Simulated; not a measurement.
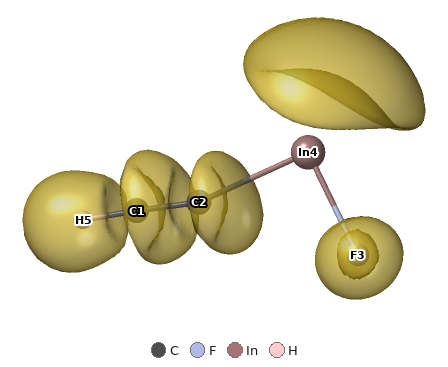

Figure. C₂HFIn (SMILES [CH-]=[C-][In+][F]) (charge −1). Isosurface of the ELF at 0.75 (yellow), seen at a tilt. Only the valence region is drawn (cores and ρ < 0.01 e/Å³ removed).

Geometry: r2SCAN-D4/def2-SVPD; core potentials replace the inner electrons of In.

Method: isolated molecule in a Gaussian basis; Kohn-Sham density functional theory, functional PBE0.

```
atom    x (Å)    y (Å)    z (Å)
   C   0.3827   1.0345  -1.2467
   C  -0.0666   0.8172  -0.1142
   F  -2.0145  -0.5846   2.1229
  In  -0.4752   0.8400   2.1817
   H   0.7514   1.2011  -2.2437
```

Q: Identify the bonds, lone pairs and shells in this picture.

A: The surface consists of one region between bonded C–C atoms (shared pairs), one region around a hydrogen nucleus, one lobe of the valence shell of C pointing towards In (polar bonds), one lobe on In, pointing away from the bonds (lone pairs) and one region wrapped around F (its valence shell). Along the contacts the grid gives the following. C–C (1.24 Å): the ELF peaks at about 0.90 between the atoms; a multiple bond. In–F (2.10 Å): the ELF is about 0.10 at the midpoint.

Time and hardware: the run behind this (5 atoms in its input) needed 9.3 s of wall time on one thread of Arm Neoverse V1. Command: `dft run input.yaml --threads 1 --pin off --max-ram 2610MiB --events-out events.jsonl --progress --plain --runs-dir runs`. The host was shared, so the time is rough. The program was a development build.
